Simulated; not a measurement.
**Alloy of GaN and ZnO (81 of 144 Ga sites, 81 of 144 N sites exchanged), 288 atoms**

How does this alloy cell relax, and what gap do PBEsol give?

Method: density functional theory, PAW datasets, plane waves.

## (1) Starting point

288 atoms (81 Zn, 63 Ga, 63 N, 81 O); a = 12.837 Å, b = 16.675 Å, c = 15.605 Å, α = 90.00°, β = 90.00°, γ = 90.00°. All atoms were shaken off their sites by about 0.02 Å along each axis.

The runs, in order: (2) PBEsol cell relaxation at the single k point (½, ½, ½), on 1 × NVIDIA GB300 with 8 threads of Arm Neoverse-V2.

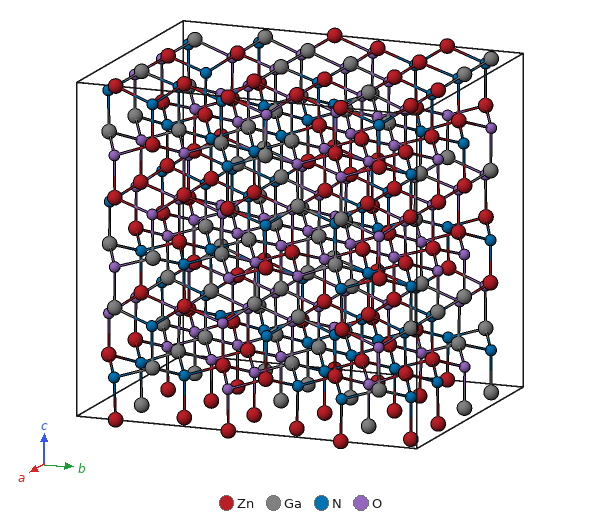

The starting cell, seen slightly off an axis (zinc red, gallium grey, nitrogen blue, oxygen purple). Atoms on faces are repeated.

## (2) Relaxing cell and atoms with PBEsol

File in.yaml:

```yaml
crystal:
  lattice:
    - [12.836663, 0.000000, 0.000000]
    - [0.000000, 16.675314, 0.000000]
    - [0.000000, 0.000000, 15.605408]
  atoms:
    - { symbol: Zn, position: [0.127685, 0.055995, 0.165430] }
    - { symbol: Zn, position: [0.125422, 0.055125, 0.498585] }
    - { symbol: Zn, position: [0.999278, 0.222672, 0.834822] }
    - { symbol: Zn, position: [0.375052, 0.056718, 0.498524] }
    # ... 284 atom lines left out here ...
kpoints:
  mp_grid: { grid: [1, 1, 1], shift: [0.5, 0.5, 0.5] }
hamiltonian:
  xc: pbesol
scf:
  occupations: { method: fermi_dirac, width: 0.01 }
relax:
  f_tol: 0.03
  max_steps: 80
  escape_saddle: false
  adjacent_minimum: "off"
  cell: { fix: [alpha, beta, gamma] }
output:
  forces: true
  eigenvalues: true
  populations: true
```

The run is started by

```console
$ dft run in.yaml --threads 8 --pin off --max-ram 76000MiB --runs-dir r --events-out ev --progress --plain --backend cuda --devices 0,
```

Only the run's report was kept, not its log:

```csv
item,value
plane waves,66639
k points,1
bands,1584
electrons,2592
SCF iterations of the last step,8
free energy (eV),-570916.5666
E at zero smearing (eV),-570916.5542
Fermi energy (eV),9.254
largest force (eV/Å),0.009 on atom 128
pressure (GPa),0.00
```

It took 2.5 min on 1 × NVIDIA GB300 with 8 threads of Arm Neoverse-V2, shared host; peak host memory 4.2 GiB.

The walk (solves on a freshly chosen basis count as rows, and their energies jump a little):

```csv
accepted step,energy change (eV),largest force component (eV/Å),SCF cycles,pressure (GPa)
1,0.000,2.905,13,2.05
2,-15.329,1.871,14,0.70
3,-24.792,0.799,18,-0.83
4,-25.029,0.604,19,0.81
5,-25.816,0.218,17,0.11
6,-25.878,0.083,33,0.01
7,-25.880,0.071,12,-0.03
8,-25.888,0.021,25,0.00
9,-26.154,0.021,17,0.10
10,-26.139,0.018,20,-0.08
11,-26.147,0.008,28,0.00
12,-26.160,0.008,8,0.00
```

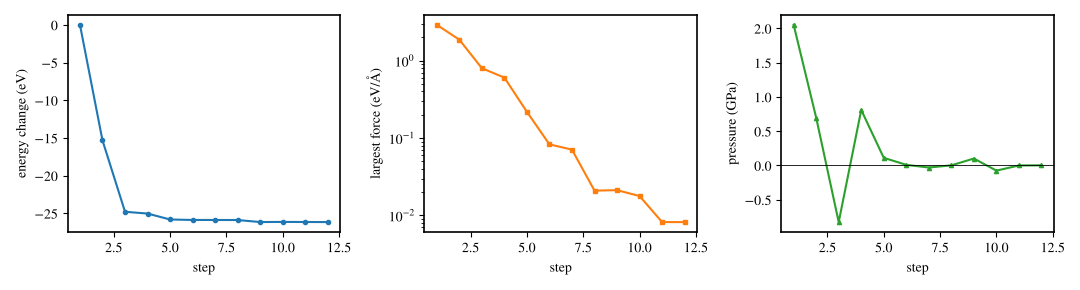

Energy, largest force component and pressure along the relaxation.

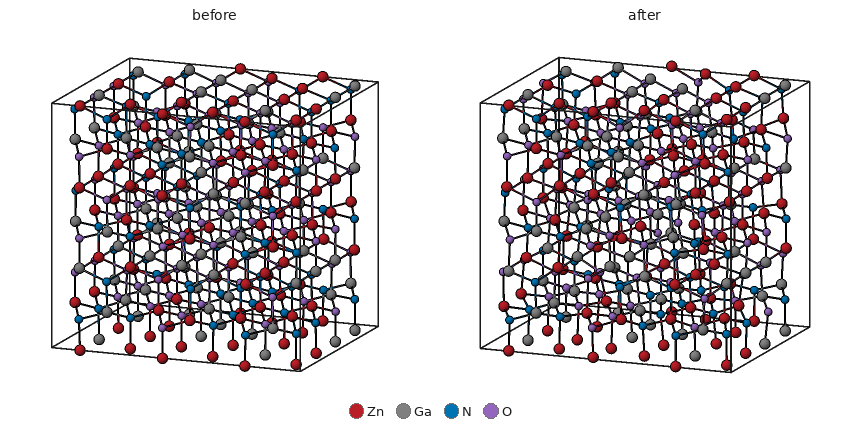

The cell before and after the relaxation.

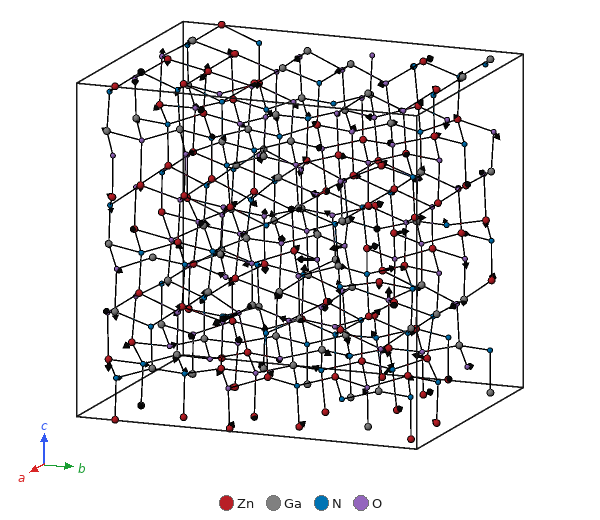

The relaxed cell; black arrows show the larger shifts of the atoms, drawn 3 times longer.

|  | before | after | change |
| --- | --- | --- | --- |
| a (Å) | 12.837 | 12.935 | +0.77 % |
| b (Å) | 16.675 | 16.795 | +0.72 % |
| c (Å) | 15.605 | 15.686 | +0.52 % |
| volume (Å³/atom) | 11.599 | 11.833 | +2.02 % |

Bond lengths by pair after relaxation (within a distance cut, which drops stretched bonds):

```csv
pair,count,mean (Å),spread (Å),least,most
Ga–N,104,1.895,0.042,1.818,2.003
Ga–O,147,1.950,0.082,1.806,2.239
N–Zn,148,1.954,0.055,1.839,2.111
O–Zn,165,2.055,0.086,1.870,2.251
```

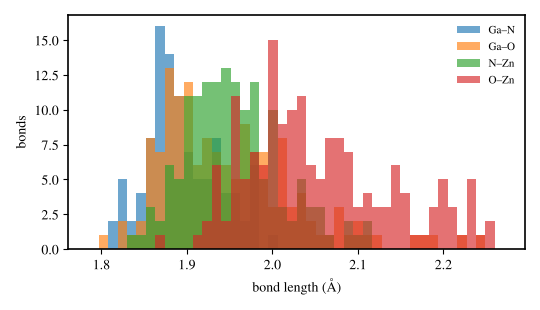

Spread of the bond lengths.

Levels at the Fermi energy are partly filled, so no gap is read here.

## (3) Outcome

```
             level           time
PBEsol, relaxation  2.5 min (GPU)
```

| quantity | value |
| --- | --- |
| relaxation | 12 recorded steps, 26.16 eV gained |
| largest shift | 0.59 Å (O271) |
| relaxed cell | a = 12.935 Å, b = 16.795 Å, c = 15.686 Å, α = 90.00°, β = 90.00°, γ = 90.00° |
| mean bonds | Ga–N 1.895, Ga–O 1.950, N–Zn 1.954, O–Zn 2.055 Å |

**What this shows.** The run gives no gap: levels at the Fermi energy are partly filled. The relaxation lowers the energy by 26.16 eV; the largest shift is 0.59 Å (O271), while the volume changes by +2.0 %. The mean lengths of the listed bonds run from Ga–N 1.89 Å to O–Zn 2.05 Å.
